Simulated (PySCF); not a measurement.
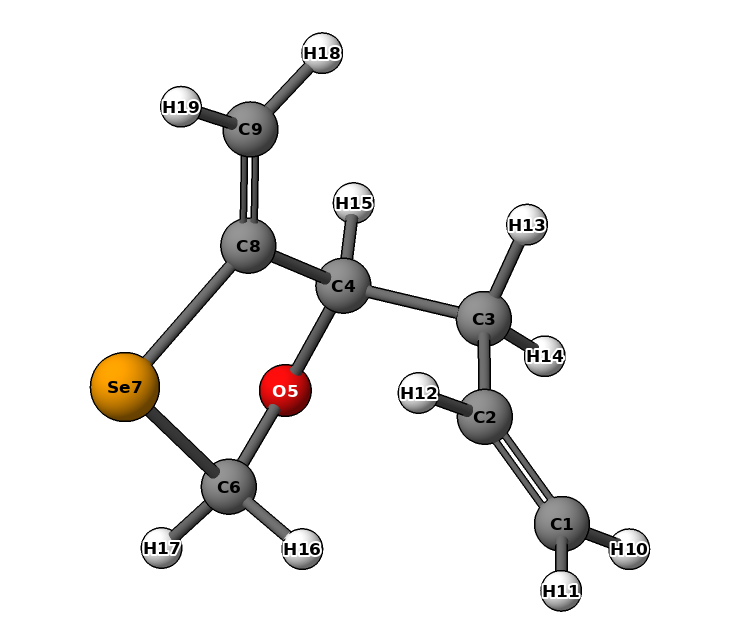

The questions are on IAO charges. Computed geometry: GFN2-xTB optimisation. No frequency run is at hand to confirm it as a minimum. Properties computed with PBE0/pcSseg-1, gas phase (PySCF 2.14.0).

List the IAO charges.

```tsv
atom	value (e)
C1	−0.32
C2	−0.14
C3	−0.28
C4	0.08
O5	−0.36
C6	−0.15
Se7	0.13
C8	−0.13
C9	−0.36
H10	0.14
H11	0.15
H12	0.15
H13	0.15
H14	0.15
H15	0.16
H16	0.14
H17	0.17
H18	0.15
H19	0.16
```

The geometry is semi-empirical. Around Se such bond lengths and angles can be off by a tenth of an ångström or more and by several degrees, and values that hang on the shape move with them.

The PBE0/pcSseg-1 NMR shielding run behind this (19 atoms in its input) needed 2.5 min of wall time on one thread of Intel Xeon at 2.7 GHz, with a peak memory of 1.1 GiB. The host was shared with other jobs.
